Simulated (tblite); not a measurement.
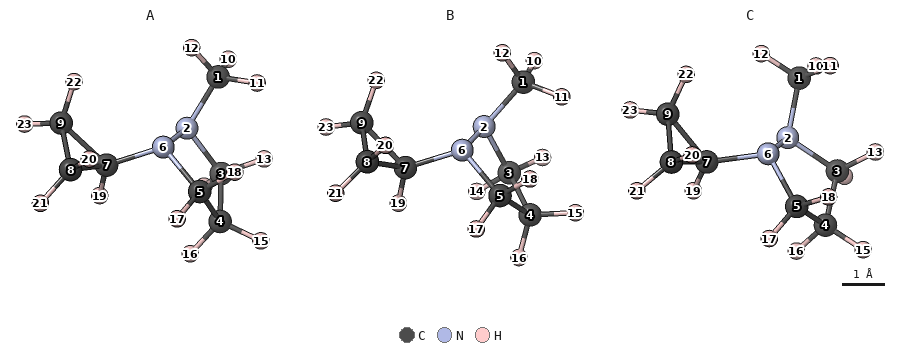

3 geometries from one relaxation of C7H14N2, in shuffled order. A ball-and-stick model, seen from a free direction.

All numbers below come from GFN2-xTB geometry optimisation, gas phase in tblite. 

### Put them in the order of the run, from the start to the converged end.

C, A, B. They are steps 0, 98, 187, at +4.93 kcal/mol, +0.55 kcal/mol relative to the last. After 187 geometry steps the energy has fallen by 4.93 kcal/mol. The largest move after the best rigid fit is that of H14, 1.67 Å. By element the largest moves are H 1.67 Å, C 0.76 Å, N 0.32 Å. Among the contacts that change: N6–C7 1.483 → 1.432 Å, C3–C4 1.494 → 1.543 Å, C4–C5 1.503 → 1.543 Å, N2–N6 1.462 → 1.423 Å. Among the angles between lasting bonds that change: N2–N6–C7 106.7° → 111.0°, N6–C5–H17 114.2° → 109.9°, N2–C3–H14 112.0° → 107.9°. Groups turn about N2–C3 by about 65°, C3–C4 by about 55°, N2–N6 by about 45°. Cost: 1.4 s on 1 thread of Arm Neoverse V1 (shared host).
